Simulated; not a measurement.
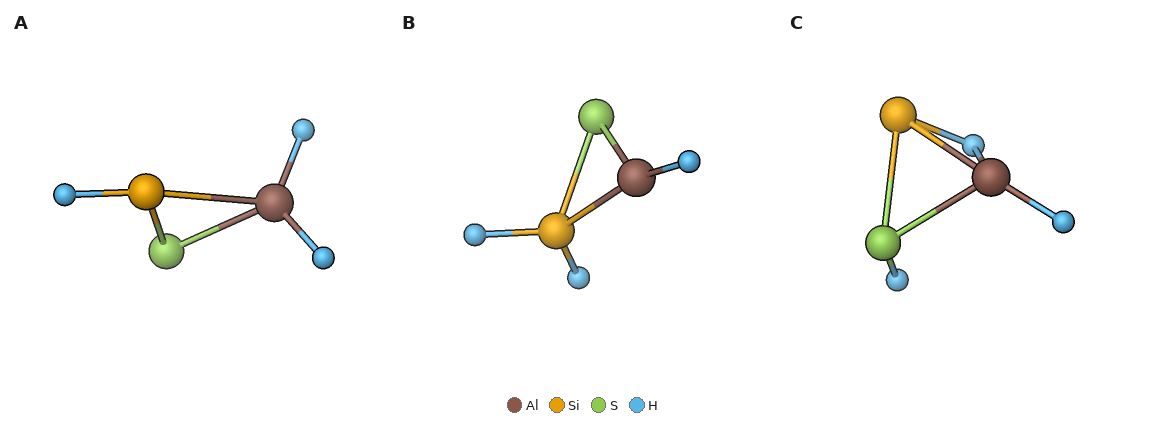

3 stationary structures of one formula. Geometries: PBE0-D4/def2-TZVP. Electronic energies: RHF-CCSD(T) (frozen core)/def2-TZVPP, without zero-point energy. No frequency run is at hand to confirm each as a minimum.

Rank them by energy, lowest first.

Answer. B is lowest (Cs); A lies 0.535 eV above it (Cs), C lies 1.381 eV above it (C1).

Time and hardware: 3 timed runs behind this (CCSD(T)/def2-TZVPP; inputs of 6 atoms) took 9 to 18 s of wall time each, on 2 threads of Arm Neoverse V1. The hosts were shared, and the program was a development build.
